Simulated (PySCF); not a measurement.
# triplet CH4Be: levels of theory compared

Wanted: a comparison of 6 runs (UB2PLYP/STO-3G, UB3LYP/STO-3G, UM06-2X/STO-3G, UPBE/STO-3G, UPBE0/STO-3G, USVWN5/STO-3G) of triplet CH4Be. 

The calculation is run with PySCF 2.14.0.

**1. Starting point**

CH4Be has 6 atoms, charge 0, and is taken as a triplet. As SMILES of the parent species, `[H][Be][CH3]`. The shape comes from GFN2-xTB, which is rough for such elements, and wasn't checked as a minimum. That shape belongs to the parent species and isn't relaxed for this state.

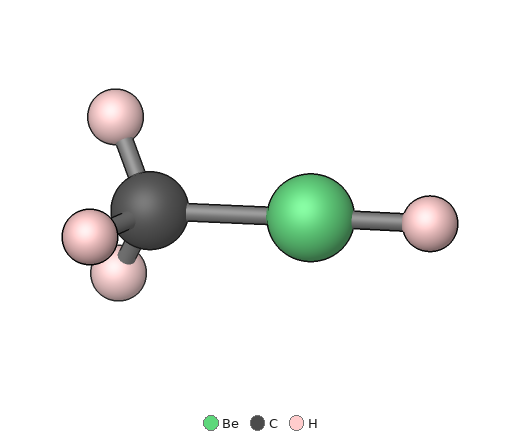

Viewed from a chosen angle; beryllium green, carbon dark grey, hydrogen pink.

**2. The energy at UB2PLYP/STO-3G (run 1)**

File calc.py:

```python
from pyscf import gto, dft, mp

mol = gto.M(
    atom=[
    ('Be', (-0.008130, 0.005930, -1.161750)),
    ('C', (0.001650, 0.000210, 0.563950)),
    ('H', (-0.430450, 0.891450, 1.022720)),
    ('H', (0.998090, -0.072360, 1.005040)),
    ('H', (-0.550560, -0.828180, 1.012550)),
    ('H', (-0.010600, 0.002940, -2.442520)),
],
    spin=2,
    max_memory=1860,
    basis='sto-3g',
    verbose=3,
)

ks = dft.UKS(mol)
ks.xc = '0.53*HF + 0.47*B88, 0.73*LYP'
ks.conv_tol = 1e-10
ks.grids.level = 5
ks.kernel()
if not ks.converged:
    ks = ks.newton().run(ks.mo_coeff, ks.mo_occ)

pt = mp.MP2(ks, frozen=1).run()
etot = ks.e_tot + 0.27 * pt.e_corr
print('PT2 part  %.8f' % (0.27 * pt.e_corr))
print(f'total energy: {etot:.8f} hartree')
```

Launch:

```
$ OMP_NUM_THREADS=1 python calc.py
```

Log:

```text
WARN: HOMO 0.0884323076257062 >= LUMO -0.296070439242042

WARN: HOMO -0.033073758626968 >= LUMO -0.133896955801268

WARN: HOMO -0.0494840761310288 >= LUMO -0.126398146091283

WARN: HOMO -0.0508338602294578 >= LUMO -0.12958735479743

WARN: HOMO -0.0497623482922896 >= LUMO -0.127938717432489

WARN: HOMO -0.0494969528058137 >= LUMO -0.127653964207792

WARN: HOMO -0.0495306820622516 >= LUMO -0.127810694057418

WARN: HOMO -0.049356874170843 >= LUMO -0.127837206132513

WARN: HOMO -0.0493496820477921 >= LUMO -0.127871025032277

WARN: HOMO -0.0493456379680121 >= LUMO -0.127863704166717

WARN: HOMO -0.0493445700158058 >= LUMO -0.127863326207989

WARN: HOMO -0.0493440893148426 >= LUMO -0.127863180814132

WARN: HOMO -0.0493441077696919 >= LUMO -0.127863191577783

converged SCF energy = -54.1654950757085  <S^2> = 2.0021359  2S+1 = 3.0014236
E(UMP2) = -54.2546789848868  E_corr = -0.0891839091783282
E(SCS-UMP2) = -54.2653010860057  E_corr = -0.0998060102971643
PT2 part  -0.02407966
total energy: -54.18957473 hartree
```

It took 4.5 s on 1 thread of Arm Neoverse V1, shared host; peak memory 0.18 GiB.

**3. The energy at UB3LYP/STO-3G (run 2)**

File calc.py:

```python
from pyscf import gto, dft

mol = gto.Mole()
mol.atom = '''
Be    -0.015363     0.011206    -2.195389
C      0.003118     0.000397     1.065711
H     -0.813433     1.684596     1.932661
H      1.886117    -0.136741     1.899250
H     -1.040408    -1.565033     1.913442
H     -0.020031     0.005556    -4.615694
'''
mol.basis = 'sto-3g'
mol.unit = 'bohr'
mol.max_memory = 1860
mol.spin = 2
mol.verbose = 4
mol.build()

calc0 = dft.UKS(mol, xc='b3lyp')
calc0.grids.level = 5
calc0.conv_tol = 1e-10
calc0.kernel()
if not calc0.converged:
    calc0 = calc0.newton().run(calc0.mo_coeff, calc0.mo_occ)

etot = calc0.e_tot
print('E = %.10f Eh' % etot)
```

Launch:

```
$ OMP_NUM_THREADS=1 python calc.py
```

Log:

```text
PySCF version 2.14.0

[... 53 lines left out ...]
[... the frontier-level lines of each cycle are left out ...]
[... 15 lines left out ...]
[... 17 lines left out ...]
[... 17 lines left out ...]
[... 1 line left out ...]
cycle= 9 E= -54.3216362023493  delta_E= -1.92e-10  |g|= 5.33e-06  |ddm|= 2.58e-05


cycle= 10 E= -54.3216362023976  delta_E= -4.83e-11  |g|= 1.83e-06  |ddm|= 1.91e-05


Extra cycle  E= -54.3216362024063  delta_E= -8.7e-12  |g|= 3.61e-06  |ddm|= 1.8e-05
converged SCF energy = -54.3216362024063  <S^2> = 2.0010631  2S+1 = 3.0007087
E = -54.3216362024 Eh
```

Run time: 4.2 s. Hardware: 1 thread of Arm Neoverse V1, shared host; peak memory 0.18 GiB.

**4. A single-point energy at UM06-2X/STO-3G (run 3)**

File input.py:

```python
from pyscf import gto, dft

mol = gto.M(
    atom='''
Be    -0.015363     0.011206    -2.195389
C      0.003118     0.000397     1.065711
H     -0.813433     1.684596     1.932661
H      1.886117    -0.136741     1.899250
H     -1.040408    -1.565033     1.913442
H     -0.020031     0.005556    -4.615694
''',
    basis='sto-3g',
    max_memory=1860,
    verbose=3,
    spin=2,
    unit='bohr',
)

mf = dft.UKS(mol)
mf.xc = 'm06-2x'
mf.grids.level = 5
mf.conv_tol = 1e-10
mf.kernel()
if not mf.converged:
    mf = mf.newton().run(mf.mo_coeff, mf.mo_occ)

etot = mf.e_tot
print('E(%s) = %.9f' % ('M06-2X', etot))
```

Launch:

```
$ OMP_NUM_THREADS=1 python input.py
```

Log:

```text
WARN: HOMO 0.0655319933931802 >= LUMO -0.30192904737516

WARN: HOMO -0.0225712832703475 >= LUMO -0.161606304627768

WARN: HOMO -0.0417155329479078 >= LUMO -0.15683788010943

WARN: HOMO -0.0445966802454846 >= LUMO -0.161090358082546

WARN: HOMO -0.0442666502458712 >= LUMO -0.160009265793866

WARN: HOMO -0.0442947380723154 >= LUMO -0.159132341270408

WARN: HOMO -0.0444869025466866 >= LUMO -0.15901086198127

WARN: HOMO -0.0444943861196571 >= LUMO -0.158944371146013

WARN: HOMO -0.0445064472112973 >= LUMO -0.158943352451615

WARN: HOMO -0.0445074440550154 >= LUMO -0.158941465225545

WARN: HOMO -0.0445074972277991 >= LUMO -0.158941586431124

WARN: HOMO -0.0445074839016641 >= LUMO -0.158941541842824

WARN: HOMO -0.0445074859963758 >= LUMO -0.158941553261012

WARN: HOMO -0.0445074871130607 >= LUMO -0.158941517062148

WARN: HOMO -0.0445074602708302 >= LUMO -0.15894149890423

WARN: HOMO -0.0445095757279153 >= LUMO -0.158941441781554

WARN: HOMO -0.0445650779302993 >= LUMO -0.15894153327781

WARN: HOMO -0.0445224997769645 >= LUMO -0.158941404126637

WARN: HOMO -0.0445774325706754 >= LUMO -0.158941780439383

WARN: HOMO -0.0445577155065398 >= LUMO -0.158941733090182

WARN: HOMO -0.0445174971485415 >= LUMO -0.158941762930869

WARN: HOMO -0.0445105289722318 >= LUMO -0.158941746943767

WARN: HOMO -0.0445066104050355 >= LUMO -0.158941757014321

converged SCF energy = -54.2904987150132  <S^2> = 2.0051459  2S+1 = 3.0034287
E(M06-2X) = -54.290498715
```

Run time: 10 s. Hardware: 1 thread of Arm Neoverse V1, shared host; peak memory 0.19 GiB.

Runs 4 to 5 aren't shown in full; the table further down has their settings and results.

**5. A single-point energy at USVWN5/STO-3G (run 6)**

File run.py:

```python
from pyscf import gto, dft

mol = gto.M(
    atom='''
Be      -0.008130       0.005930      -1.161750
C        0.001650       0.000210       0.563950
H       -0.430450       0.891450       1.022720
H        0.998090      -0.072360       1.005040
H       -0.550560      -0.828180       1.012550
H       -0.010600       0.002940      -2.442520
''',
    max_memory=1860,
    charge=0,
    spin=2,
    verbose=3,
    basis='sto-3g',
)

mf = dft.UKS(mol, xc='svwn')
mf.conv_tol = 1e-10
mf.grids.level = 5
mf.kernel()
if not mf.converged:
    mf = mf.newton().run(mf.mo_coeff, mf.mo_occ)

e_final = mf.e_tot
print('E = %.10f Eh' % e_final)
```

Launch:

```
$ OMP_NUM_THREADS=1 python run.py
```

Log:

```text
WARN: HOMO -0.0163562833907843 >= LUMO -0.311523717874254

WARN: HOMO 0.0411772621298877 >= LUMO -0.146126751539048

WARN: HOMO 0.0323330689523003 >= LUMO -0.205415170592634

WARN: HOMO 0.0284575779857984 >= LUMO -0.209778093928219

WARN: HOMO 0.0271400794847919 >= LUMO -0.219695867105964

WARN: HOMO 0.0263022904271787 >= LUMO -0.217120700941822

WARN: HOMO 0.0264319438586449 >= LUMO -0.217118925923834

WARN: HOMO 0.0264683603303626 >= LUMO -0.217084547071161

WARN: HOMO 0.0264645630267906 >= LUMO -0.217091587258665

WARN: HOMO 0.0264630443348822 >= LUMO -0.217094800000584

WARN: HOMO 0.0264655011788106 >= LUMO -0.217095311604184

WARN: HOMO 0.0264650638333169 >= LUMO -0.217096644533702

WARN: HOMO 0.0264648714416814 >= LUMO -0.217096907870784

converged SCF energy = -53.6916446773187  <S^2> = 2.0003957  2S+1 = 3.0002638
E = -53.6916446773 Eh
```

It took 2.8 s on 1 thread of Arm Neoverse V1, shared host; peak memory 0.14 GiB.

**6. All runs side by side**

| run | level | frozen core orbitals | energy (Eh) | dipole moment (D) | HOMO energy (eV) | ⟨S²⟩ | wall time |
| --- | --- | --- | --- | --- | --- | --- | --- |
| 1 | UB2PLYP/STO-3G | 1 | -54.189575 | 3.21 | -1.34 | 2.002 | 4.5 s |
| 2 | UB3LYP/STO-3G | – | -54.321636 | 2.07 | -0.29 | 2.001 | 4.2 s |
| 3 | UM06-2X/STO-3G | – | -54.290499 | 1.73 | -1.21 | 2.005 | 10 s |
| 4 | UPBE/STO-3G | – | -54.217797 | 1.84 | 0.53 | 2.000 | 4.5 s |
| 5 | UPBE0/STO-3G | – | -54.231092 | 2.19 | -0.51 | 2.001 | 3.6 s |
| 6 | USVWN5/STO-3G | – | -53.691645 | 1.69 | 0.72 | 2.000 | 2.8 s |

**7. Outcome**

```
                                 quantity         value
                      run 6: total energy  -53.69164 Eh
                     run 6: dipole moment        1.69 D
run 6: HOMO energy (highest over α and β)       0.72 eV
                              run 6: ⟨S²⟩         2.000
```

**Reading.** The dipole moment runs from 1.69 D (USVWN5/STO-3G) to 3.21 D (UB2PLYP/STO-3G). A double hybrid's value is that of its SCF part. Totals of different functionals can't be ranked against each other. In runs 1, 2, 3, 4, 5, 6 the basis is minimal, so dipoles, gaps and forces are rough. All runs together took 30 s, the longest 10 s.
